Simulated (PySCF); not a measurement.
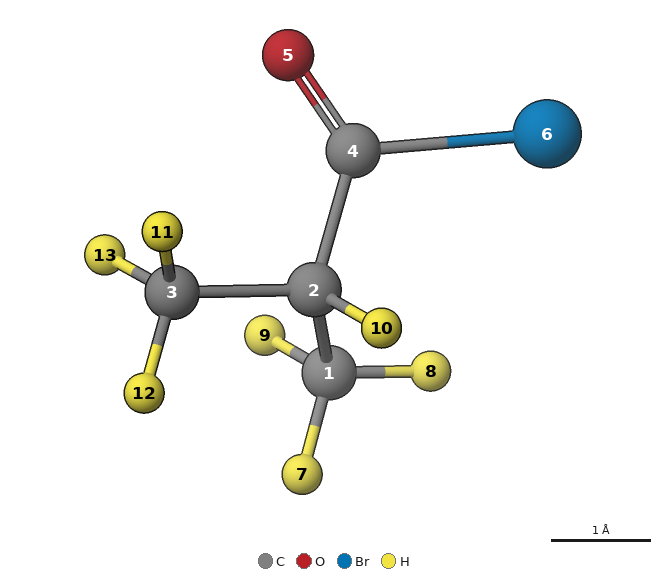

Computed geometry: GFN2-xTB optimisation. No frequency run is at hand to confirm it as a minimum.

### How are the neighbours of atom 1 arranged?

C1 has 4 neighbours (C2 at 1.53, H7 at 1.09, H8 at 1.09, H9 at 1.09 Å); the arrangement is tetrahedral.

### What is the geometry at C4?

C4 has 3 neighbours (C2 at 1.49, O5 at 1.18, Br6 at 1.98 Å); the arrangement is trigonal planar.

### Describe the coordination of atom 3.

C3 has 4 neighbours (C2 at 1.53, H11 at 1.09, H12 at 1.09, H13 at 1.09 Å); the arrangement is tetrahedral.

### Describe the coordination of atom 2.

C2 has 4 neighbours (C1 at 1.53, C3 at 1.53, C4 at 1.49, H10 at 1.10 Å); the arrangement is tetrahedral.

### What is the dihedral angle C1–C2–C4–O5?

107° in size, that is anticlinal.

Time and hardware: the TDDFT CAM-B3LYP/def2-SVPD run behind this (13 atoms in its input) needed 50 s of wall time on one thread (processor not recorded).
